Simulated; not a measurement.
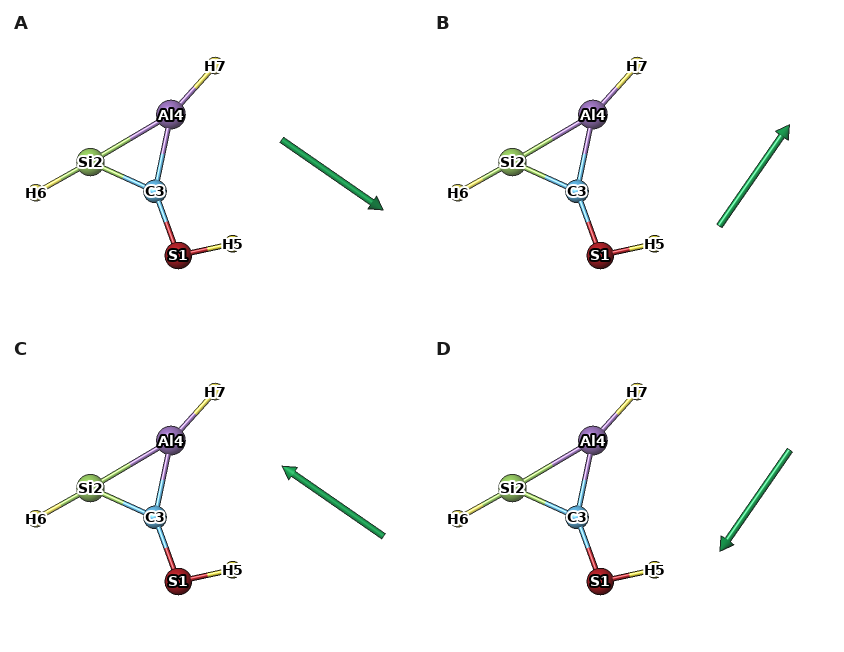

The same molecule four times, each with an arrow. Computed geometry: PBE0-D4/def2-TZVP optimisation. No frequency run is at hand to confirm it as a minimum. Method: RKS PBE0-D4/def2-TZVP.

Question: Which arrow points along the dipole moment, from the negative to the positive end?

Answer: B. The dipole moment is 1.29 D; it points from the side of H6 to the side of H7 (the outermost atoms at the two ends).

The PBE0-D4/def2-TZVP run behind this (7 atoms in its input) took 30 s of wall time on 2 threads of Arm Neoverse V1. The host was shared with other jobs. The program was a development build.
